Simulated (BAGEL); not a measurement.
# C2H5OP (SMILES [H]/P=C/OC): PBE0/cc-pVDZ (density fitting with qzvpp-jkfit)

What is the energy change on altering one bond length of C2H5OP at PBE0/cc-pVDZ (density fitting with qzvpp-jkfit)? 

The calculation is run with BAGEL 1.2.2.

1 further run of the same task is left out (set aside as unsound or not needed).

## (1) The system as given

C2H5OP has 9 atoms, charge 0, and is taken as a singlet. As SMILES, `[H]/P=C/OC`. The coordinates come from a GFN2-xTB relaxation. This is one conformer, not always the lowest.

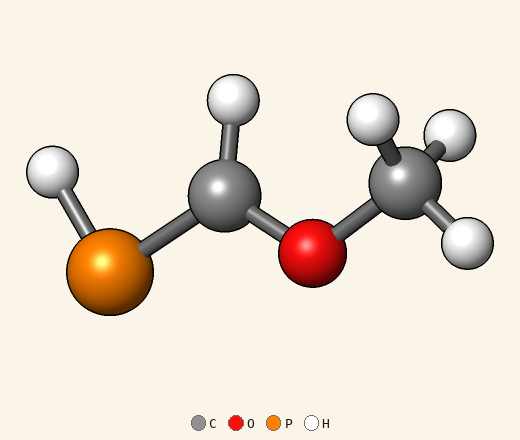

Viewed from a chosen angle; carbon grey, oxygen red, phosphorus orange, hydrogen white.

## (2) A single-point energy at PBE0/cc-pVDZ (density fitting with qzvpp-jkfit)

input.json

```json
{ "bagel" : [

{
  "title" : "molecule",
  "basis" : "cc-pvdz.json",
  "df_basis" : "qzvpp-jkfit",
  "angstrom" : true,
  "geometry" : [
    { "atom" : "C", "xyz" : [       0.830700,       0.776920,      -0.928910 ] },
    { "atom" : "O", "xyz" : [       0.800650,      -0.131100,       0.146010 ] },
    { "atom" : "C", "xyz" : [      -0.419950,      -0.494780,       0.589610 ] },
    { "atom" : "P", "xyz" : [      -0.555230,      -1.575810,       1.870750 ] },
    { "atom" : "H", "xyz" : [       1.880970,       0.957830,      -1.150900 ] },
    { "atom" : "H", "xyz" : [       0.346440,       1.722360,      -0.661440 ] },
    { "atom" : "H", "xyz" : [       0.337590,       0.359000,      -1.813250 ] },
    { "atom" : "H", "xyz" : [      -1.269950,      -0.053680,       0.076870 ] },
    { "atom" : "H", "xyz" : [      -1.951230,      -1.560750,       1.871260 ] }
  ]
},

{ "title" : "ks", "xc_func" : "pbe0" },

{ "title" : "print", "file" : "orbitals.molden", "orbitals" : true }

]}
```

The basis set cc-pVDZ is read from a file made from the Basis Set Exchange's data (not shown).

Run with:

```bash
$ BAGEL_NUM_THREADS=1 BAGEL input.json > input.out
```

What it wrote:

```text
* using 1 threads per process

  ===============================================================
  ===============================================================

  *** Geometry ***

  { "atom" : "C", "xyz" : [      1.569795,      1.468166,     -1.755385 ] },
  { "atom" : "O", "xyz" : [      1.513009,     -0.247743,      0.275919 ] },
  { "atom" : "C", "xyz" : [     -0.793590,     -0.934999,      1.114201 ] },
  { "atom" : "P", "xyz" : [     -1.049233,     -2.977849,      3.535205 ] },
  { "atom" : "H", "xyz" : [      3.554518,      1.810036,     -2.174886 ] },
  { "atom" : "H", "xyz" : [      0.654677,      3.254789,     -1.249940 ] },
  { "atom" : "H", "xyz" : [      0.637953,      0.678412,     -3.426546 ] },
  { "atom" : "H", "xyz" : [     -2.399858,     -0.101440,      0.145263 ] },
  { "atom" : "H", "xyz" : [     -3.687290,     -2.949390,      3.536169 ] },

  Number of auxiliary basis functions:      445

  Since a DF basis is specified, we compute 2- and 3-index integrals:
    o Being stored without compression. Storage requirement is 0.026 GB

  Number of basis functions:       85
  Number of electrons      :       40

    * METHOD: MOLECULE                             0.18

  *** Kohn-Sham DFT ***

    * Removing 16202 points whose weight is below 1.00e-10
    * Grid points: 117952

  === Nuclear Repulsion ===
   153.8546965945

       - DIIS with orbital gradients will be used.

  === KS iteration (pbe0 / cc-pvdz.json) ===
      0       -460.51204857          0.09388196           0.35
      1       -421.98807334          0.14187757           0.33
      2       -464.60126628          0.12711037           0.33
      3       -482.12251123          0.07207940           0.33
      4       -484.49495521          0.09868241           0.33
      5       -495.14898871          0.02173204           0.33
      6       -495.33408267          0.01212848           0.33
      7       -495.42381344          0.00539380           0.33
      8       -495.43735041          0.00295369           0.34
      9       -495.44177734          0.00090034           0.34
     10       -495.44232889          0.00008094           0.34
     11       -495.44233235          0.00003721           0.34
     12       -495.44233311          0.00001248           0.34
     13       -495.44233305          0.00001493           0.35
     14       -495.44233320          0.00000179           0.35
     15       -495.44233321          0.00000062           0.35
     16       -495.44233321          0.00000032           0.34
     17       -495.44233321          0.00000007           0.34
     18       -495.44233321          0.00000002           0.35
     19       -495.44233321          0.00000001           0.35
    * SCF iteration converged.

    * Permanent dipole moment:
           (    0.257035,    -0.798326,     0.941772) a.u.

    * METHOD: KS                                   7.41

    * METHOD: PRINT                                0.01

  ===============================================================
```

Run time: 7.8 s. Hardware: 1 thread of Arm Neoverse V2, shared host; peak memory 0.46 GiB.

## (3) The distorted shape

input.json

```json
{ "bagel" : [

{
  "title" : "molecule",
  "basis" : "cc-pvdz.json",
  "df_basis" : "qzvpp-jkfit",
  "angstrom" : true,
  "geometry" : [
    { "atom" : "C", "xyz" : [    1.807176,    1.067863,   -1.283789 ] },
    { "atom" : "O", "xyz" : [    1.777126,    0.159843,   -0.208869 ] },
    { "atom" : "C", "xyz" : [   -0.419950,   -0.494780,    0.589610 ] },
    { "atom" : "P", "xyz" : [   -0.555230,   -1.575810,    1.870750 ] },
    { "atom" : "H", "xyz" : [    2.857446,    1.248773,   -1.505779 ] },
    { "atom" : "H", "xyz" : [    1.322916,    2.013303,   -1.016319 ] },
    { "atom" : "H", "xyz" : [    1.314066,    0.649943,   -2.168129 ] },
    { "atom" : "H", "xyz" : [   -1.269950,   -0.053680,    0.076870 ] },
    { "atom" : "H", "xyz" : [   -1.951230,   -1.560750,    1.871260 ] }
  ]
},
{ "title" : "ks", "xc_func" : "pbe0", "charge" : 0 },
{ "title" : "print", "file" : "orbitals.molden", "orbitals" : true }

]}
```

The basis set cc-pVDZ is read from a file made from the Basis Set Exchange's data (not shown).

Run with:

```bash
$ BAGEL_NUM_THREADS=1 BAGEL input.json > input.out
```

What it wrote:

```text
* using 1 threads per process

  ===============================================================
  ===============================================================

  *** Geometry ***

  { "atom" : "C", "xyz" : [      3.415068,      2.017969,     -2.426010 ] },
  { "atom" : "O", "xyz" : [      3.358281,      0.302059,     -0.394705 ] },
  { "atom" : "C", "xyz" : [     -0.793590,     -0.934999,      1.114201 ] },
  { "atom" : "P", "xyz" : [     -1.049233,     -2.977849,      3.535205 ] },
  { "atom" : "H", "xyz" : [      5.399790,      2.359839,     -2.845510 ] },
  { "atom" : "H", "xyz" : [      2.499949,      3.804591,     -1.920565 ] },
  { "atom" : "H", "xyz" : [      2.483225,      1.228214,     -4.097170 ] },
  { "atom" : "H", "xyz" : [     -2.399858,     -0.101440,      0.145263 ] },
  { "atom" : "H", "xyz" : [     -3.687290,     -2.949390,      3.536169 ] },

  Number of auxiliary basis functions:      445

  Since a DF basis is specified, we compute 2- and 3-index integrals:
    o Being stored without compression. Storage requirement is 0.026 GB

  Number of basis functions:       85
  Number of electrons      :       40

    * METHOD: MOLECULE                             0.18

  *** Kohn-Sham DFT ***

    * Removing 14584 points whose weight is below 1.00e-10
    * Grid points: 119570

  === Nuclear Repulsion ===
   131.3041626053

       - DIIS with orbital gradients will be used.

  === KS iteration (pbe0 / cc-pvdz.json) ===
      0       -468.37266464          0.08488426           0.35
      1       -430.17355749          0.16328168           0.33
      2       -463.42128770          0.10457860           0.33
      3       -466.76879364          0.11938832           0.34
      4       -474.31310042          0.11072636           0.34
      5       -494.58339208          0.02914393           0.33
      6       -494.49904717          0.03336036           0.33
      7       -494.97017133          0.02138709           0.33
      8       -495.17341426          0.00978057           0.34
      9       -495.25111029          0.00551639           0.33
     10       -495.26181500          0.00375268           0.33
     11       -495.26855424          0.00198482           0.34
     12       -495.27078075          0.00075997           0.34
     13       -495.27114260          0.00030999           0.34
     14       -495.27119533          0.00009405           0.34
     15       -495.27120169          0.00000383           0.33
     16       -495.27120170          0.00000210           0.34
     17       -495.27120170          0.00000051           0.34
     18       -495.27120170          0.00000028           0.33
     19       -495.27120170          0.00000006           0.33
     20       -495.27120170          0.00000005           0.33
     21       -495.27120170          0.00000003           0.33
     22       -495.27120170          0.00000001           0.33
    * SCF iteration converged.

    * Permanent dipole moment:
           (    0.974960,    -0.209174,     0.236156) a.u.

    * METHOD: KS                                   8.30

    * METHOD: PRINT                                0.01

  ===============================================================
```

It took 8.7 s on 1 thread of Arm Neoverse V2, shared host; peak memory 0.47 GiB.

## (4) Results

Level: PBE0/cc-pVDZ (density fitting with qzvpp-jkfit).

```
                                                         quantity          value
                                        first shape: total energy  -495.44233 Eh
                                       first shape: dipole moment         3.21 D
                                         first shape: HOMO energy       -6.33 eV
                                         first shape: LUMO energy       -0.91 eV
                                       first shape: HOMO–LUMO gap        5.42 eV
                                    distorted shape: total energy  -495.27120 Eh
                                   distorted shape: dipole moment         2.60 D
                                     distorted shape: HOMO energy       -6.88 eV
                                     distorted shape: LUMO energy       -3.60 eV
                                   distorted shape: HOMO–LUMO gap        3.28 eV
energy change with the O2–C3 bond stretched from 1.349 to 2.428 Å       4.657 eV
```

One bond (distorted shape) is far stretched, which a spin-restricted single reference describes badly; a broken-symmetry solution may lie lower. With the O2–C3 bond stretched from 1.349 to 2.428 Å the energy rises by 4.66 eV (107 kcal/mol). The first shape isn't relaxed at this level, so the change isn't measured from a minimum. A restricted reference can't describe the breaking bond well at this length.
